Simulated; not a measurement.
# Au/LiH/Au: the effect of an inserted layer, part 3 of 6

The clean Au/LiH/Au junction against two with a changed interface. Both electrodes are Au fcc(111); the barrier is LiH rock salt(111) (Li and Li faces). In the first transport cell, after relaxation, the nearest pair of electrode and barrier is Au–Li at 2.46 Å, along the normal, at the lower face and Au–Li at 2.46 Å, along the normal, at the upper one. Added layers are forced onto the same net, whatever their own spacing. All share a net of side 2.942 Å, which strains the lower electrode by +0.0 % and the barrier by +3.8 %, against typed lattice constants near PBE's. The first steps treat the bulk electrodes alone.

PBE DFT, plane waves, PAW files (the session's first sound run).

So far. Step 3 (Relaxation, 17 atoms, spin none): The largest force component on a free atom ends at 0.014 eV/Å. The work functions of the outer faces are 5.20 and 5.20 eV.

## Step 4: T(E) of the junction, inserted clean, atomic planes in the barrier 9

This step: PBE DFT, plane waves, PAW files; ballistic transmission by layer matching between semi-infinite leads.

System of this step: Au/LiH/Au. The cell holds 25 atoms: 16 Au, 5 Li and 4 H. Its edges and angles: a = 2.942 Å, b = 2.942 Å, c = 61.835 Å, α = 90.0°, β = 90.0°, γ = 120.0°. Regions: left electrode, 8 atoms (8 Au); barrier, 9 atoms (5 Li and 4 H); right electrode, 8 atoms (8 Au). Vacuum lies along c.

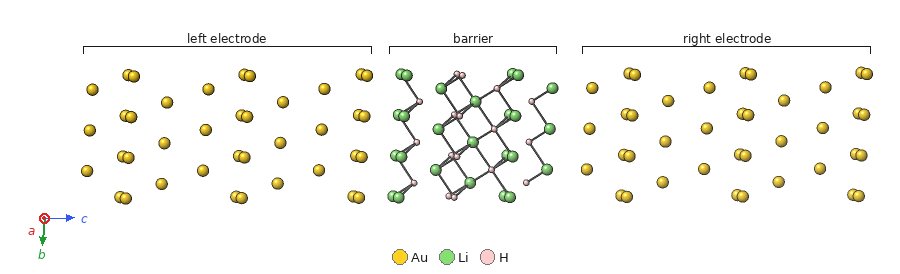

The cell of this step (gold yellow, lithium green, hydrogen pink). Bonds to atoms that aren't drawn are left out. 1×3×1 cells are drawn. Some periodic images of atoms are drawn too.

The relaxed core is set between ideal electrode layers (this cell holds 9 atomic planes between the electrodes; where that differs from the relaxed slab, whole periods were copied in or cut out without a new relaxation), which the solver continues as semi-infinite leads. A wide energy window on a coarse mesh (18×18) shows where the Fermi level lies against the barrier's bands; the projected density of states shows how far the metals' states reach in.

Contents of input.yaml:

```yaml
crystal:
  lattice:
    - [2.942, 0.0, 0.0]
    - [-1.471, 2.5478467379, 0.0]
    - [0.0, 0.0, 61.8352664678]
  atoms:
    - { symbol: Au, position: [0.66666667, 0.33333333, 0.113204008] }
    - { symbol: Au, position: [0.0, 0.0, 0.1519516168] }
    - { symbol: Au, position: [0.33333333, 0.66666667, 0.1906992256] }
    - { symbol: Au, position: [0.66666667, 0.33333333, 0.2294468345] }
    - { symbol: Au, position: [0.0, 0.0, 0.2681944433] }
    - { symbol: Au, position: [0.33333333, 0.66666667, 0.3069420521] }
    - { symbol: Au, position: [0.66666667, 0.33333333, 0.3456896609] }
    - { symbol: Au, position: [0.0, 0.0, 0.3857368071] }
    - { symbol: Li, position: [0.0, 0.0, 0.425595954] }
    - { symbol: H, position: [0.33333333, 0.66666667, 0.4437346822] }
    - { symbol: Li, position: [0.66666667, 0.33333333, 0.4628191904] }
    - { symbol: H, position: [0.0, 0.0, 0.4812804382] }
    - { symbol: Li, position: [0.33333333, 0.66666667, 0.500000484] }
    - { symbol: H, position: [0.66666667, 0.33333333, 0.5187205431] }
    - { symbol: Li, position: [0.0, 0.0, 0.5371817947] }
    - { symbol: H, position: [0.33333333, 0.66666667, 0.5562663795] }
    - { symbol: Li, position: [0.66666667, 0.33333333, 0.5744050699] }
    - { symbol: Au, position: [0.66666667, 0.33333333, 0.6142639699] }
    - { symbol: Au, position: [0.0, 0.0, 0.6543103391] }
    - { symbol: Au, position: [0.33333333, 0.66666667, 0.6930579479] }
    - { symbol: Au, position: [0.66666667, 0.33333333, 0.7318055567] }
    - { symbol: Au, position: [0.0, 0.0, 0.7705531655] }
    - { symbol: Au, position: [0.33333333, 0.66666667, 0.8093007744] }
    - { symbol: Au, position: [0.66666667, 0.33333333, 0.8480483832] }
    - { symbol: Au, position: [0.0, 0.0, 0.886795992] }
kpoints:
  mp_grid: { grid: [12, 12, 1] }
scf:
  occupations: { method: fermi_dirac, width: 0.1 }
  max_iter: 150
hamiltonian:
  xc: pbe
output:
  transmission:
    kmesh: [18, 18]
    e_range: [-2.5, 2.5]
    de: 0.1
    leads: [[3, 4], [21, 22]]
  dos: { projected: true, e_range: [-6, 5], de: 0.05 }
  write_potential: true
  write_density: true
  volumetric_format: npy
```

The run is started by

```bash
$ dft run input.yaml --threads 4 --pin off --max-ram 10240MiB --backend cpu --events-out ev --progress --plain --runs-dir out
```

Numbers of over 12 decimals in the logs are rounded to 6 here.

Log:

```text
Warning: the atoms were moved onto the symmetric positions of the space group found under crystal.symmetry.tolerance 1.0e-5 (fractional; no operation is sought that the atoms, as they stand in a round, miss by more than twice it, and no atom is moved by as much as it), and the run uses the moved positions. Before a round's move an operation carried an atom to 3.94e-5 Å from where it should land, the largest such dist [...]
[...]
Crystal: 25 atoms, lattice volume = 463.503 Å³
Basis set: ecut = 420 eV, 8919 PW (Γ)
Bands: 194, of which v1, the nominal top of the filled ones, is band 162 counted from 1 (161 counted from 0)
Symmetry: 12 space group operations
[...]
k-points: 19 of 144
[...]
SCF iter   1: F=—  HF=-211479.229873 eV  |F-HF|=—  |Δ(HF+E_count)|=         —  Δρ=3.48e-3  dr2=3.61e0  ethr=1.77e-3  ⟨swp⟩=5.7  Hψ=13534  notcnv=0  defer=215
[...]
SCF iter   9: F=-211479.136598 eV  HF=-211479.136599 eV  |F-HF|=6.92e-8  |Δ(HF+E_count)|=   3.75e-9  Δρ=2.33e-6  dr2=8.02e-8  ethr=3.10e-11  ⟨swp⟩=14.3  Hψ=18328  notcnv=0
SCF 1 converged in 9 iterations: F = -211479.136598 eV  dr2 = 8.02e-8
[...]
transmission: 205 of 2035 steps passed
transmission: 409 of 2035 steps passed
[...]
transmission: 2035 of 2035 steps passed
WARN: The output density's exchange-correlation potential varies sharply where the density is thin. Do not read a vacuum level from v_tot or v_xc, or from such a field of the output density. On a cell that repeats whose density bears no net charge and no dipole along the vacuum's axis use v_es (v_loc + v_h of the components); under efield.dipole_correction with no amplitude use v_es + v_field, which holds any externa [...]
SCF converged after 9 iterations
Free energy (F): -211479.136598 eV
[...]
Internal energy: -211478.941003 eV  (E = F + TS)
E sigma→0 (E₀):  -211479.038801 eV
Entropy (-TS):   -0.195595 eV (-7.824 meV/atom)
Fermi energy:    11.455563 eV
[...]
--- Band table (eV; the first three rows and the last of 19) ---
  k-point 0: bands = [... 158 lower, 9.1278, 9.3845, 9.3845, 9.3845, 9.3845, 9.5366, 9.5366, 9.5366, ... 28 higher]
  k-point 1: bands = [... 158 lower, 9.1356, 9.3756, 9.3779, 9.3938, 9.3938, 9.5481, 9.5481, 9.9870, ... 28 higher]
  k-point 2: bands = [... 158 lower, 9.2908, 9.4149, 9.4149, 9.5768, 9.5769, 9.9526, 9.9557, 10.8196, ... 28 higher]
  k-point 18: bands = [... 158 lower, 13.8410, 13.8415, 13.8855, 13.9406, 13.9406, 13.9722, 13.9883, 14.0500, ... 28 higher]
--- Transmission ---
  basis      : 61 plane waves across, 55 finite elements along
  points     : 37, standing for a mesh of 18 x 18
  energies   : 51 from -2.500000 to 2.500000 eV about the Fermi level, 0.100000 eV apart; the leads are filled to 0.000000 eV, and channels, transmission and decay are at 0.000000 eV
  crystal 0  : Au1, at the sites [3, 4], period 2.3960 Å, over 16.77 Å; its Hamiltonian steps by up to 22.1 meV
    offset         : up to 0.0000 Å between an atom of the period and one for which it stands
    channels       : 8.055556e-1 a spin
    conductance    : none, the energies end too early or step too widely for 300 K: set another output.transmission.e_range or a lower de, or, where they end at an eighth of basis.ecutwfc, a higher one
    slowest decay  : 0.0639 /Å at (0.0556, 0.0000)
[...]
channels       : 8.055556e-1 a spin
[...]
slowest decay  : 0.0645 /Å at (0.0556, 0.0000)
  junction   : crystal 0 to crystal 1, 14.69 to 45.75 Å
    transmission   : 2.458537e-2 a spin
[...]
```

Wall time 82 s (4 threads of Arm Neoverse V2, shared host); peak memory 3 GiB.

Reading the cycles: dr2 is the Hartree energy of the density residual (eV), the measure of convergence; HF is the Harris–Foulkes estimate of the energy, which meets the free energy F at convergence.

Numbers from this step:

* free energy: -211479.1366 eV
* Fermi energy: 11.46 eV
* level to which the leads are filled: 0 eV from the Fermi level
* transmission at the Fermi level (a spin, zone mean): 0.02459
* channels of the lower lead: 0.8056
* channels of the upper lead: 0.8056
* potential step in the lower lead: 22.1 meV
* potential step in the upper lead: 22.1 meV

One spin. Transmission, zone mean against energy, zero at the Fermi level:

```
energy (eV)  transmission, zone mean
     -2.500                  0.00125
     -2.000                   8.4e-5
     -1.500                   1.5e-4
     -1.000                   3.4e-4
     -0.500                  0.00115
      0.000                   0.0246
      0.500                   0.0915
      1.000                    0.169
      1.500                    0.264
      1.800                    0.315
      2.000                    0.252
      2.500                    0.340
```

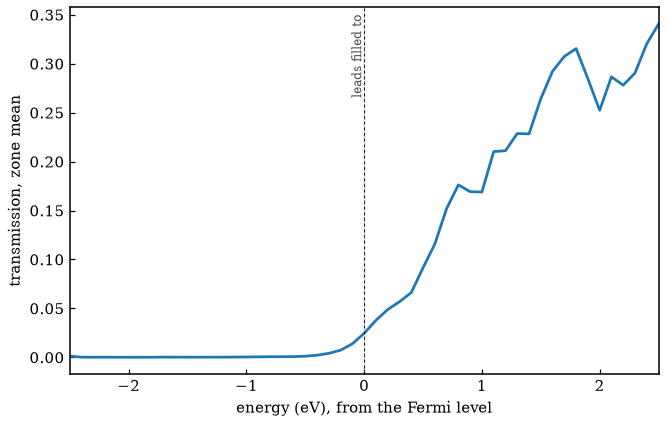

Transmission, zone mean against energy.

One spin. Open channels, zone mean against energy, zero at the Fermi level:

| energy (eV) | lower lead | upper lead |
| --- | --- | --- |
| -2.5000 | 1.83 | 1.80 |
| -2.3000 | 1.76 | 1.76 |
| -2.0000 | 1.98 | 1.98 |
| -1.8000 | 1.06 | 1.06 |
| -1.5000 | 0.522 | 0.522 |
| -1.3000 | 0.577 | 0.577 |
| -1.0000 | 0.670 | 0.670 |
| -0.8000 | 0.670 | 0.670 |
| -0.5000 | 0.713 | 0.713 |
| -0.3000 | 0.824 | 0.824 |
| 0.0000 | 0.806 | 0.806 |
| 0.2000 | 0.806 | 0.806 |
| 0.5000 | 0.806 | 0.806 |
| 0.7000 | 0.898 | 0.880 |
| 1.0000 | 0.880 | 0.880 |
| 1.2000 | 0.870 | 0.870 |
| 1.5000 | 0.870 | 0.870 |
| 1.7000 | 0.889 | 0.889 |
| 2.0000 | 0.889 | 0.889 |
| 2.2000 | 0.796 | 0.796 |
| 2.5000 | 0.815 | 0.815 |

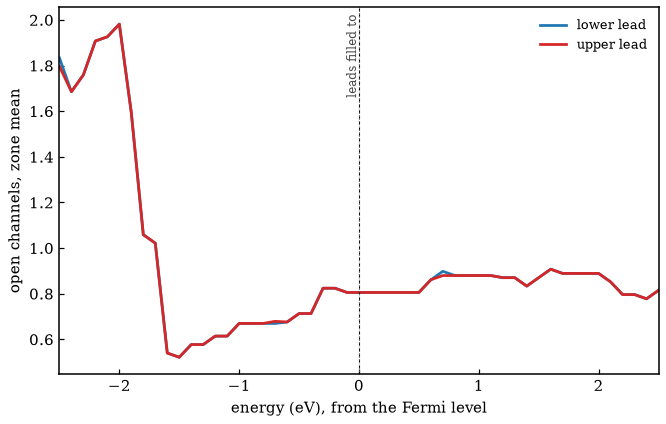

Open channels, zone mean against energy.

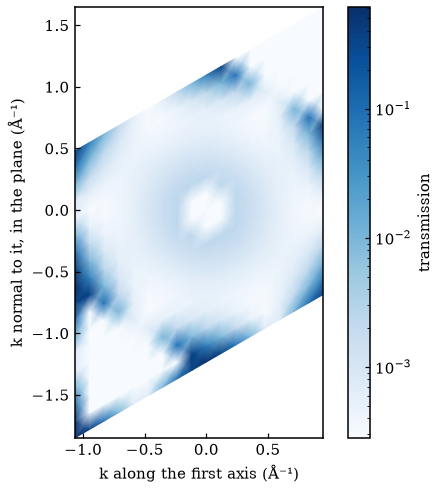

Transmission over k1 and k2. At 0.0000 eV from the Fermi level; zeros and values more than six decades under the largest are shown at that floor.

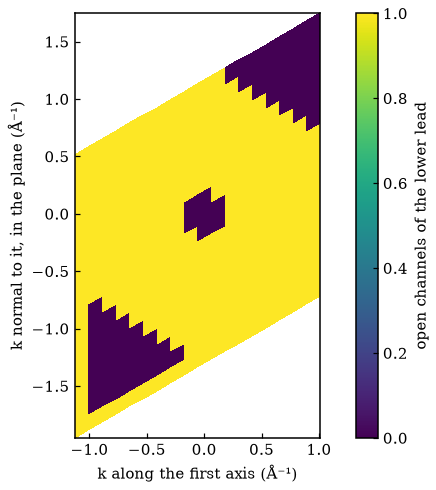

Open channels of the lower lead over k1 and k2. At 0.0000 eV from the Fermi level.

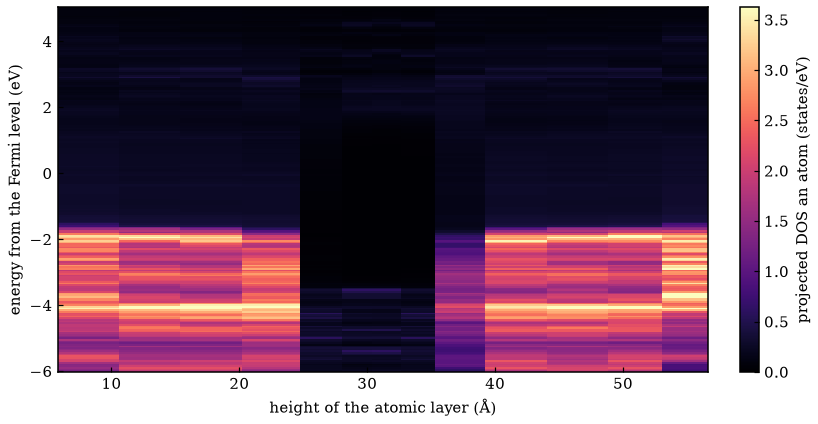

Projected DOS an atom over height of the atomic layer and energy from the Fermi level. Layers: Au Au Au Au Au Au Au Au Li H Li H Li H Li H Li Au Au Au Au Au Au Au Au; projections on atoms miss part of the total, and the computed bands can run out at the top of the range; a column is the mean of 2 neighbouring layers, the last of those left over.

At the Fermi level the transmission is 0.025, as a zone mean for one spin on this coarse mesh. At the Fermi level the layers of this cell's barrier hold from 0.0031 to 0.099 states an eV and atom. In the worse lead the potential repeats within 22 meV, which the program lets pass.

## Step 5: Conductance, inserted clean, atomic planes in the barrier 9

The conductance needs T(E) within ten thermal energies of the Fermi level, on steps under 1.5 kT, and a finer mesh (36×36), since the current can rest on few wavevectors.

Changes to input.yaml since step 4:

```diff
@@ -40,9 +40,5 @@
   transmission:
-    kmesh: [18, 18]
-    e_range: [-2.5, 2.5]
-    de: 0.1
+    kmesh: [36, 36]
+    e_range: [-0.26, 0.27]
+    de: 0.0375
     leads: [[3, 4], [21, 22]]
-  dos: { projected: true, e_range: [-6, 5], de: 0.05 }
-  write_potential: true
-  write_density: true
-  volumetric_format: npy
```

Log:

```text
[...]
Crystal: 25 atoms, lattice volume = 463.503 Å³
Basis set: ecut = 420 eV, 8919 PW (Γ)
Bands: 194, of which v1, the nominal top of the filled ones, is band 162 counted from 1 (161 counted from 0)
Symmetry: 12 space group operations
[...]
k-points: 19 of 144
[...]
SCF iter   1: F=—  HF=-211479.229873 eV  |F-HF|=—  |Δ(HF+E_count)|=         —  Δρ=3.48e-3  dr2=3.61e0  ethr=1.77e-3  ⟨swp⟩=5.7  Hψ=13534  notcnv=0  defer=215
[...]
SCF iter   9: F=-211479.136598 eV  HF=-211479.136599 eV  |F-HF|=6.92e-8  |Δ(HF+E_count)|=   3.75e-9  Δρ=2.33e-6  dr2=8.02e-8  ethr=3.10e-11  ⟨swp⟩=14.3  Hψ=18328  notcnv=0
SCF 1 converged in 9 iterations: F = -211479.136598 eV  dr2 = 8.02e-8
[...]
transmission: 686 of 6858 steps passed
transmission: 1372 of 6858 steps passed
[...]
transmission: 6858 of 6858 steps passed
SCF converged after 9 iterations
Free energy (F): -211479.136598 eV
[...]
Internal energy: -211478.941003 eV  (E = F + TS)
E sigma→0 (E₀):  -211479.038801 eV
Entropy (-TS):   -0.195595 eV (-7.824 meV/atom)
Fermi energy:    11.455563 eV
[...]
--- Band table (eV; the first three rows and the last of 19) ---
  k-point 0: bands = [... 158 lower, 9.1278, 9.3845, 9.3845, 9.3845, 9.3845, 9.5366, 9.5366, 9.5366, ... 28 higher]
  k-point 1: bands = [... 158 lower, 9.1356, 9.3756, 9.3779, 9.3938, 9.3938, 9.5481, 9.5481, 9.9870, ... 28 higher]
  k-point 2: bands = [... 158 lower, 9.2908, 9.4149, 9.4149, 9.5768, 9.5769, 9.9526, 9.9557, 10.8196, ... 28 higher]
  k-point 18: bands = [... 158 lower, 13.8410, 13.8415, 13.8855, 13.9406, 13.9406, 13.9722, 13.9883, 14.0500, ... 28 higher]
--- Transmission ---
  basis      : 61 plane waves across, 54 finite elements along
  points     : 127, standing for a mesh of 36 x 36
  filling    : by the input's occupations and mesh, since the crystals that have channels conduct as metals do. If one of these is a semiconductor, that mesh has misplaced its level
[...]
filled         : 69.9 meV under the level at which it is neutral
    channels       : 7.893519e-1 a spin
    conductance    : 8.1462e14 S/m² at 300 K; may be off by some 0.0 % by where its bands' edges are placed, 2.5 % from the k-mesh, 0.8 % from the distance to neutral
    slowest decay  : 0.0643 /Å at (0.0556, 0.0000)
[...]
filled         : 68.2 meV under the level at which it is neutral
    channels       : 7.893519e-1 a spin
[...]
slowest decay  : 0.0649 /Å at (0.0556, 0.0000)
  junction   : crystal 0 to crystal 1, 14.69 to 45.75 Å
    transmission   : 2.623126e-2 a spin
    conductance    : 2.6791e13 S/m² at 300 K (2.5704e13 on every other point, 2.6745e13 on every other energy)
    error estimate : 0.2 % from the energy spacing and 0.0 % from band edges of the leads and from resonances (wavevectors taken as independent; lower de), 16.4 % from the k-mesh, 28.4 % from the steps of its leads' Hamiltonians or their offsets (lay more layers), 44.3 % from the distance to neutral
    resistance     : 3.6099e-2 Ω µm² beyond half of each lead's own
```

It took 2 min on 4 threads; peak memory 2.5 GiB.

Numbers from this step:

| Item | Value |
| --- | --- |
| transmission at the Fermi level (a spin, zone mean) | 0.02623 |
| channels of the lower lead | 0.7894 |
| channels of the upper lead | 0.7894 |
| ballistic conductance of the lower lead | 8.15e14 S/m² |
| ballistic conductance of the upper lead | 8.15e14 S/m² |
| junction conductance | 2.68e13 S/m² |
| error estimates by source, in the log's order | 0.2, 0, 16.4, 28.4, 44.3 % |
| resistance-area product beyond the leads | 0.03610 Ω um² |

One spin. Table of transmission, zone mean by energy, zero at the Fermi level:

| energy (eV) | transmission, zone mean |
| --- | --- |
| -0.260 | 0.00466 |
| -0.223 | 0.00591 |
| -0.185 | 0.00748 |
| -0.147 | 0.00942 |
| -0.110 | 0.0118 |
| -0.072 | 0.0148 |
| -0.035 | 0.0189 |
| 0.003 | 0.0262 |
| 0.040 | 0.0331 |
| 0.077 | 0.0384 |
| 0.115 | 0.0441 |
| 0.152 | 0.0527 |
| 0.190 | 0.0583 |
| 0.228 | 0.0630 |
| 0.265 | 0.0675 |

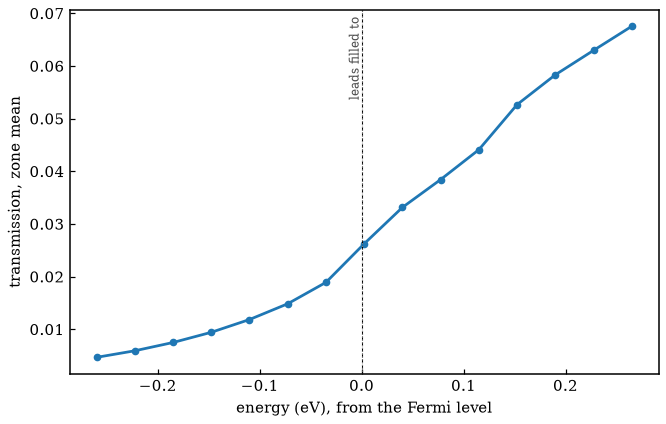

Transmission, zone mean against energy.

One spin. Open channels, zone mean against energy, zero at the Fermi level:

```
energy (eV)  lower lead  upper lead
     -0.260       0.785       0.785
     -0.223       0.785       0.785
     -0.185       0.785       0.780
     -0.147       0.780       0.780
     -0.110       0.780       0.780
     -0.072       0.780       0.780
     -0.035       0.789       0.789
      0.003       0.789       0.789
      0.040       0.789       0.789
      0.077       0.789       0.789
      0.115       0.808       0.808
      0.152       0.836       0.836
      0.190       0.836       0.836
      0.228       0.836       0.836
      0.265       0.831       0.831
```

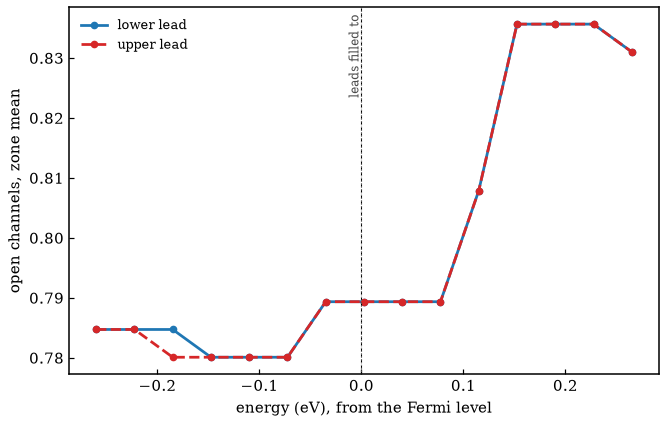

Open channels, zone mean, plotted against energy.

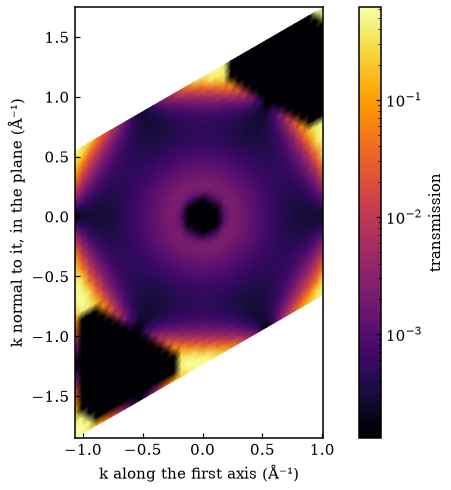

Transmission over k1 and k2. At 0.0025 eV from the Fermi level; zeros and values more than six decades under the largest are shown at that floor.

G = 2.7e13 S/m² (1/G = 0.0373 Ω µm²). The largest error estimate is 44 %, from the leads' distance from neutrality. In the worse lead the potential repeats within 22 meV, which the program lets pass, though it still puts 28 % of error on the junction's conductance through them. By hand, Landauer's formula with T at one energy: G = (e²/h) ΣT / A = 3.874e-5 S × 0.0525 / 7.496 Å² = 2.7e13 S/m², with T summed over both spins. The printed value averages T over the Fermi window and is 0.99 times this.

(Continued in part 4 of 6.)

[Logs are printed without paths, hosts, clocks, repeated set-up lines and the standing remarks that a program may print on its own settings, such as how far it seeks lower states.]

[Hosts, paths, dates, database ids (printed as entryN), source tags and the programs' standing remarks are cut or masked in the printed files.]
